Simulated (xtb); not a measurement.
**CH4BrGaO: geometry relaxation (part 1 of 3)**

The run: geometry relaxation of CH4BrGaO. Method and program: GFN2-xTB (xtb 6.7.1).

The geometry comes from this level: GFN2-xTB.

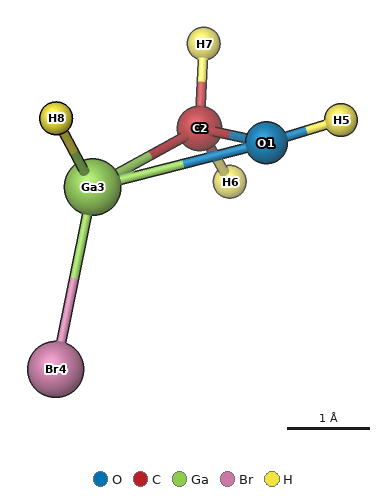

Figure 1. The structure as given in the input (ball-and-stick view, seen at a tilt; atoms are numbered from 1 in the order of the input). Sticks mark near contacts. Bond lengths as drawn: Br–Ga 2.28 Å, C–Ga 2.01 Å, C–H 1.09 to 1.10 Å, C–O 1.48 Å, Ga–H 1.54 Å, Ga–O 2.20 Å and H–O 0.97 Å.

## Input file (start.xyz)
```
8

O      0.05057     0.94743    -0.65072
C      0.11960     0.52384     0.76049
Ga     0.11204    -1.21511    -0.24970
Br    -1.84975    -2.33535    -0.54886
H      0.04327     1.90983    -0.72618
H     -0.78311     0.84618     1.29221
H      0.99373     0.96914     1.24132
H      1.31364    -1.64596    -1.11854
```

Command:
```bash
xtb start.xyz --ohess vtight -P 1 > xtb.out
```

## The program's output
```
* xtb version 6.7.1
   ID    Z sym.   atoms
    1    8 O      1
    2    6 C      2
    3   31 Ga     3
    4   35 Br     4
    5    1 H      5-8

           -------------------------------------------------
          |                Calculation Setup                |
           -------------------------------------------------

          program call               : xtb start.xyz --ohess vtight -P 1
          coordinate file            : start.xyz
          omp threads                :                     1

           -------------------------------------------------
          |                 G F N 2 - x T B                 |
           -------------------------------------------------

      * Hamiltonian:
        H0-scaling (s, p, d)           1.850000    2.230000    2.230000
        zeta-weighting                 0.500000
      * Dispersion:
        s8                             2.700000
        a1                             0.520000
        a2                             5.000000
        s9                             5.000000
      * Repulsion:
        kExp                           1.500000    1.000000
        rExp                           1.000000
      * Coulomb:
        alpha                          2.000000
        third order                    shell-resolved
        anisotropic                    true
        a3                             3.000000
        a5                             4.000000
        cn-shift                       1.200000
        cn-exp                         4.000000
        max-rad                        5.000000

          ...................................................
          :                      SETUP                      :
          :.................................................:
          :  # basis functions                  32          :
          :  # atomic orbitals                  30          :
          :  # shells                           14          :
          :  # electrons                        24          :
          :  max. iterations                   250          :
          :  Hamiltonian                  GFN2-xTB          :
          :  restarted?                      false          :
          :  GBSA solvation                  false          :
          :  PC potential                    false          :
          :  electronic temp.          300.0000000     K    :
          :  accuracy                    1.0000000          :
          :  -> integral cutoff          0.2500000E+02      :
          :  -> integral neglect         0.1000000E-07      :
          :  -> SCF convergence          0.1000000E-05 Eh   :
          :  -> wf. convergence          0.1000000E-03 e    :
          :  Broyden damping             0.4000000          :
          :  net charge                          0          :
          :  unpaired electrons                  0          :
          ...................................................

 iter      E             dE          RMSdq      gap      omega  full diag
   1    -13.5967922 -0.135968E+02  0.107E+01    4.56       0.0  T
   2    -13.6210375 -0.242453E-01  0.753E+00    4.65       1.0  T
   3    -13.6203706  0.666875E-03  0.296E+00    4.42       1.0  T
   4    -13.6270399 -0.666930E-02  0.128E+00    4.63       1.0  T
   5    -13.6281354 -0.109553E-02  0.827E-01    4.59       1.0  T
   6    -13.6284954 -0.359963E-03  0.631E-01    4.60       1.0  T
   7    -13.6287723 -0.276962E-03  0.276E-01    4.59       1.0  T
   8    -13.6288798 -0.107511E-03  0.167E-01    4.57       1.0  T
   9    -13.6289061 -0.263022E-04  0.240E-02    4.58       1.5  T
  10    -13.6289065 -0.323539E-06  0.713E-03    4.58       5.0  T
  11    -13.6289066 -0.102328E-06  0.254E-03    4.58      13.9  T
  12    -13.6289066 -0.247977E-08  0.688E-04    4.58      51.4  T
  13    -13.6289066 -0.343412E-09  0.370E-04    4.58      95.5  T

   *** convergence criteria satisfied after 13 iterations ***

         #    Occupation            Energy/Eh            Energy/eV
      -------------------------------------------------------------
         1        2.0000           -0.8421509             -22.9161
       ...           ...                  ...                  ...
         6        2.0000           -0.5541129             -15.0782
         7        2.0000           -0.5305978             -14.4383
         8        2.0000           -0.4635719             -12.6144
         9        2.0000           -0.4447681             -12.1028
        10        2.0000           -0.4373085             -11.8998
        11        2.0000           -0.4351226             -11.8403
        12        2.0000           -0.4185668             -11.3898 (HOMO)
        13                         -0.2503082              -6.8112 (LUMO)
        14                         -0.1488601              -4.0507
        15                         -0.0766886              -2.0868
        16                         -0.0354057              -0.9634
        17                         -0.0217094              -0.5907
       ...                                ...                  ...
        30                          2.2489369              61.1967
      -------------------------------------------------------------
                  HL-Gap            0.1682585 Eh            4.5785 eV
             Fermi-level           -0.3344375 Eh           -9.1005 eV

 SCC (total)                   0 d,  0 h,  0 min,  0.007 sec
 SCC setup                      ...        0 min,  0.000 sec (  1.614%)
 Dispersion                     ...        0 min,  0.000 sec (  0.499%)
 classical contributions        ...        0 min,  0.000 sec (  0.112%)
 integral evaluation            ...        0 min,  0.001 sec ( 13.302%)
 iterations                     ...        0 min,  0.004 sec ( 58.376%)
 molecular gradient             ...        0 min,  0.002 sec ( 24.625%)
 printout                       ...        0 min,  0.000 sec (  1.288%)

         :::::::::::::::::::::::::::::::::::::::::::::::::::::
         ::                     SUMMARY                     ::
         :::::::::::::::::::::::::::::::::::::::::::::::::::::
         :: total energy             -13.561323102093 Eh    ::
         :: gradient norm              0.000632357460 Eh/a0 ::
         :: HOMO-LUMO gap              4.578547774339 eV    ::
         ::.................................................::
         :: SCC energy               -13.628903229145 Eh    ::
         :: -> isotropic ES            0.034425890555 Eh    ::
         :: -> anisotropic ES         -0.001626387857 Eh    ::
         :: -> anisotropic XC         -0.016300219949 Eh    ::
         :: -> dispersion             -0.004464054215 Eh    ::
         :: repulsion energy           0.067580127052 Eh    ::
         :: add. restraining           0.000000000000 Eh    ::
         :: total charge               0.000000000000 e     ::
         :::::::::::::::::::::::::::::::::::::::::::::::::::::

      -----------------------------------------------------------
     |                   =====================                   |
     |                        A N C O P T                        |
     |                   =====================                   |
     |               Approximate Normal Coordinate               |
     |                Rational Function Optimizer                |
      -----------------------------------------------------------

          ...................................................
          :                      SETUP                      :
          :.................................................:
          :   optimization level         verytight          :
          :   max. optcycles                   200          :
          :   ANC micro-cycles                  20          :
          :   degrees of freedom                18          :
          :.................................................:
          :   RF solver                   davidson          :
          :   write xtbopt.log                true          :
          :   linear?                        false          :
          :   energy convergence         0.1000000E-06 Eh   :
          :   grad. convergence          0.2000000E-03 Eh/α :
          :   maximum RF displ.          1.0000000          :
          :   Hlow (freq-cutoff)         0.1000000E-01      :
          :   Hmax (freq-cutoff)         5.0000000          :
          :   S6 in model hess.         20.0000000          :
          ...................................................

generating ANC from exact Hessian ...
Using Lindh-Hessian (1995)
 Shifting diagonal of input Hessian by    9.2987398549462443E-003
 Lowest  eigenvalues of input Hessian
    0.000000    0.000000    0.000000    0.000000    0.000000    0.000000
    0.010000    0.011470    0.012399    0.016318    0.034401    0.037965
    0.057297    0.073179    0.096703    0.123820    0.151373    0.251953
 Highest eigenvalues
    0.309369    0.420531    0.684922    1.057334    1.143329    1.424373

........................................................................
.............................. CYCLE    1 ..............................
........................................................................

 iter      E             dE          RMSdq      gap      omega  full diag
   1    -13.6289066 -0.136289E+02  0.138E-04    4.58       0.0  T
   2    -13.6289066 -0.733991E-11  0.812E-05    4.58     435.3  T
   3    -13.6289066  0.376588E-12  0.641E-05    4.58     551.6  T
     SCC iter.                  ...        0 min,  0.001 sec
     gradient                   ...        0 min,  0.002 sec
 * total energy  :   -13.5613231 Eh     change       -0.7328538E-10 Eh
   gradient norm :     0.0006322 Eh/α   predicted     0.0000000E+00 (-100.00%)
   displ. norm   :     0.0256367 α      lambda       -0.4062724E-05
   maximum displ.:     0.0234126 α      in ANC's #1, #3, #5, ...

........................................................................
.............................. CYCLE    2 ..............................
........................................................................

 iter      E             dE          RMSdq      gap      omega  full diag
   1    -13.6287857 -0.136288E+02  0.102E-01    4.58       0.0  T
   2    -13.6287857 -0.456925E-07  0.630E-02    4.58       1.0  T
   3    -13.6287857 -0.311716E-07  0.411E-03    4.58       8.6  T
   4    -13.6287858 -0.600591E-08  0.294E-03    4.58      12.0  T
   5    -13.6287858 -0.450656E-08  0.217E-03    4.58      16.3  T
   6    -13.6287858 -0.434948E-08  0.875E-04    4.58      40.4  T
   7    -13.6287858 -0.568138E-09  0.169E-04    4.58     208.9  T
     SCC iter.                  ...        0 min,  0.002 sec
     gradient                   ...        0 min,  0.002 sec
 * total energy  :   -13.5613277 Eh     change       -0.4602055E-05 Eh
   gradient norm :     0.0003146 Eh/α   predicted    -0.2031068E-05 ( -55.87%)
   displ. norm   :     0.0319572 α      lambda       -0.3736958E-05
   maximum displ.:     0.0268306 α      in ANC's #1, #3, #6, ...

........................................................................
.............................. CYCLE    3 ..............................
........................................................................

 iter      E             dE          RMSdq      gap      omega  full diag
   1    -13.6287715 -0.136288E+02  0.131E-01    4.58       0.0  T
   2    -13.6287717 -0.221483E-06  0.785E-02    4.58       1.0  T
   3    -13.6287714  0.362150E-06  0.169E-02    4.58       2.1  T
   4    -13.6287718 -0.463192E-06  0.420E-03    4.58       8.4  T
   5    -13.6287718 -0.119255E-07  0.246E-03    4.58      14.4  T
   6    -13.6287718 -0.352690E-08  0.152E-03    4.58      23.2  T
   7    -13.6287718 -0.241232E-08  0.676E-04    4.58      52.3  T
   8    -13.6287718 -0.207585E-09  0.153E-04    4.58     231.6  T
     SCC iter.                  ...        0 min,  0.002 sec
     gradient                   ...        0 min,  0.002 sec
 * total energy  :   -13.5613320 Eh     change       -0.4249860E-05 Eh
   gradient norm :     0.0006070 Eh/α   predicted    -0.1867726E-05 ( -56.05%)
   displ. norm   :     0.0369653 α      lambda       -0.3549993E-05
   maximum displ.:     0.0330031 α      in ANC's #1, #3, #6, ...

........................................................................
.............................. CYCLE    4 ..............................
........................................................................

 iter      E             dE          RMSdq      gap      omega  full diag
   1    -13.6287311 -0.136287E+02  0.148E-01    4.58       0.0  T
   2    -13.6287313 -0.142193E-06  0.916E-02    4.58       1.0  T
   3    -13.6287313 -0.342237E-07  0.640E-03    4.58       5.5  T
   4    -13.6287313 -0.329263E-07  0.430E-03    4.58       8.2  T
   5    -13.6287314 -0.964764E-08  0.329E-03    4.58      10.7  T
   6    -13.6287314 -0.859169E-08  0.165E-03    4.58      21.4  T
   7    -13.6287314 -0.225085E-08  0.712E-04    4.58      49.7  T
   8    -13.6287314 -0.249653E-09  0.901E-05    4.58     392.6  T
     SCC iter.                  ...        0 min,  0.002 sec
     gradient                   ...        0 min,  0.002 sec
 * total energy  :   -13.5613356 Eh     change       -0.3645677E-05 Eh
   gradient norm :     0.0006241 Eh/α   predicted    -0.1774718E-05 ( -51.32%)
   displ. norm   :     0.0256500 α      lambda       -0.2289040E-05
   maximum displ.:     0.0236022 α      in ANC's #1, #3, #6, ...

........................................................................
.............................. CYCLE    5 ..............................
........................................................................

 iter      E             dE          RMSdq      gap      omega  full diag
   1    -13.6288344 -0.136288E+02  0.108E-01    4.58       0.0  T
   2    -13.6288346 -0.161975E-06  0.643E-02    4.58       1.0  T
   3    -13.6288345  0.806056E-07  0.107E-02    4.58       3.3  T
   4    -13.6288346 -0.125853E-06  0.389E-03    4.58       9.1  T
   5    -13.6288346 -0.150288E-07  0.258E-03    4.58      13.7  T
   6    -13.6288346 -0.538153E-08  0.112E-03    4.58      31.5  T
   7    -13.6288346 -0.111467E-08  0.532E-04    4.58      66.5  T
   8    -13.6288346 -0.177421E-09  0.139E-04    4.58     254.4  T
     SCC iter.                  ...        0 min,  0.002 sec
     gradient                   ...        0 min,  0.002 sec
 * total energy  :   -13.5613381 Eh     change       -0.2479197E-05 Eh
   gradient norm :     0.0002320 Eh/α   predicted    -0.1145628E-05 ( -53.79%)
   displ. norm   :     0.0201963 α      lambda       -0.1140652E-05
   maximum displ.:     0.0182526 α      in ANC's #1, #3, #5, ...
```

Timing: the xtb run behind this (8 atoms in its input) took 0.3 s (wall time) on one thread of Arm Neoverse N1. The host was shared with other jobs.
